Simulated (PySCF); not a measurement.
C4H8NSi (SMILES [H]/N=[C]\C1C[SiH2]C1) (doublet)

```tsv
atom	x (Å)	y (Å)	z (Å)
N	2.5560	-0.7894	-0.9452
C	1.7360	-0.7985	-0.0446
C	0.3204	-0.6802	0.2661
C	0.0026	0.4171	1.3130
Si	-1.5046	0.9930	0.2875
C	-0.6007	-0.1957	-0.9003
H	2.3816	-0.6966	-1.9509
H	-0.0177	-1.6536	0.6309
H	0.8063	1.1502	1.3656
H	-0.1520	0.0319	2.3177
H	-2.7948	0.4976	0.7660
H	-1.5606	2.4066	-0.0755
H	-0.0225	0.3168	-1.6682
H	-1.1508	-0.9997	-1.3843
```

Geometry: GFN2-xTB.

These are results of PySCF 2.14.0, density-fitted response routines, UKS B3LYP, pcH-1 on C H N Si, non-relativistic, mean-field spin-orbit, GIAO, not measurements.

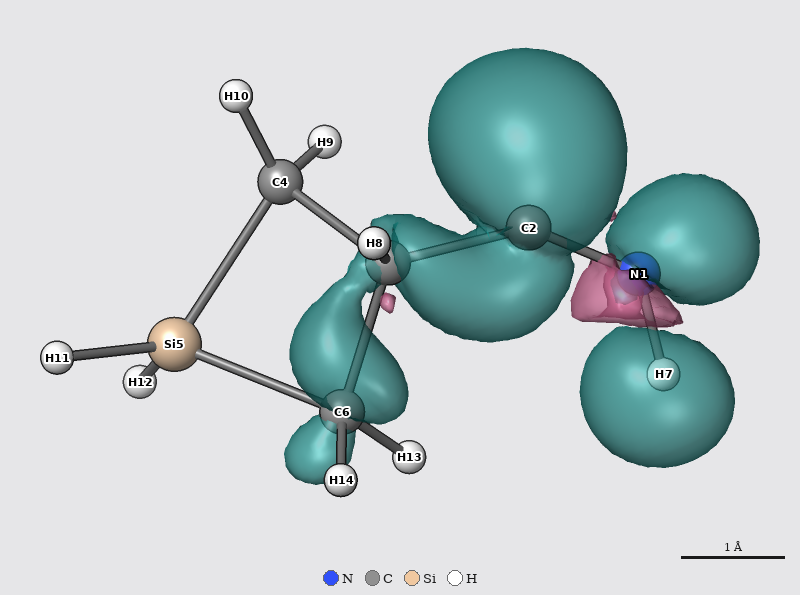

Figure 1. Isosurfaces of the spin density at +0.015 (teal) and −0.015 e/Å³ (pink), seen across its widest extent.

> Which atoms carry the spin?

The unpaired spin (1 electron) lies mostly on C2 (about 0.6), N1 (about 0.2), H7 (about 0.1) and C3 (about 0.1), in electrons by Hirshfeld's partition.

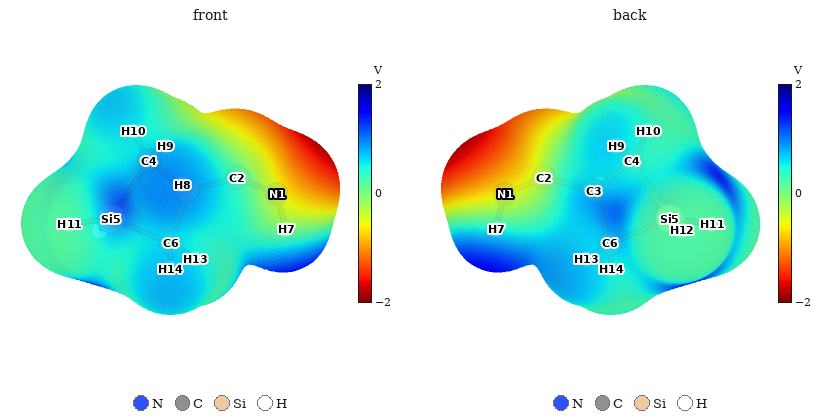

Figure 2. The molecular electrostatic potential painted on the density surface at 0.002 e/bohr³, seen from the front and from behind; the colour scale runs from red (negative) to blue (positive).

> Describe the electrostatic potential map.

The most negative region (about −1.8 V) lies over N1, the most positive (about +1.5 V) over Si5 and H7. N1 is a likely acceptor of a hydrogen bond.

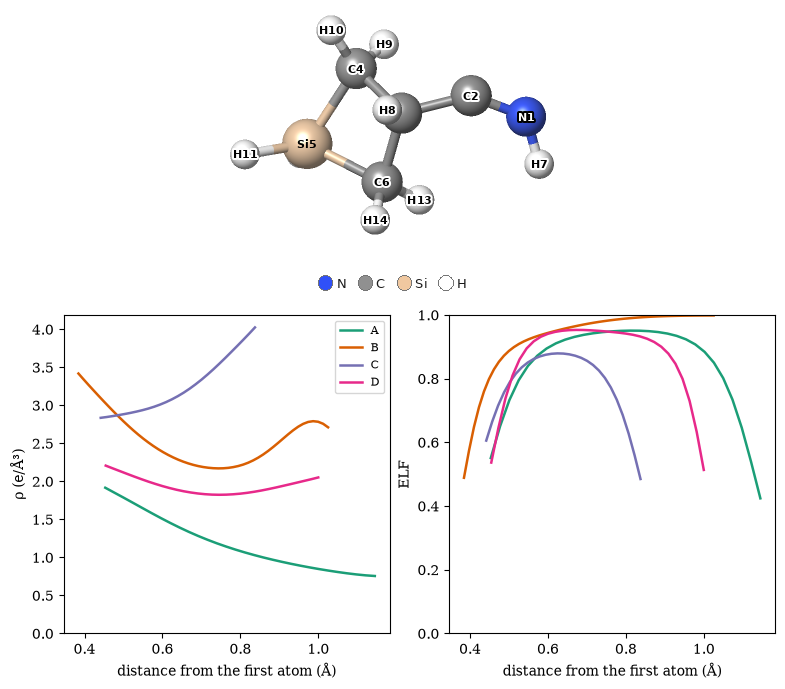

Figure 3. Electron density and ELF along straight lines between neighbouring atoms. The curves leave out the atomic cores. The structure is drawn too.

> Which curve belongs to which contact (C–C, C–N, C–Si and N–H)? The first atom named is at distance zero.

Curve A: C–Si (1.91 Å): ρ at the midpoint is about 0.89 e/Å³; the ELF peaks at about 0.95 between the atoms, as expected for a shared electron pair. Curve B: N–H (1.02 Å): the density is about 2.7 e/Å³ at the midpoint; the ELF climbs to about 1 towards the hydrogen, as it does in any bond to H: a covalent bond by its length. Curve C: C–N (1.22 Å): the density is about 3 e/Å³ at the midpoint; the ELF peaks at about 0.90 between the atoms; a multiple bond. Curve D: C–C (1.45 Å): ρ is about 1.8 e/Å³ halfway; the ELF peaks at about 0.95 between the atoms, as expected for a covalent bond.

The PySCF run behind this (14 atoms in its input) took 59 s of wall time on one thread of Arm Neoverse V1, with a peak memory of 0.89 GiB. The host was shared with other jobs.
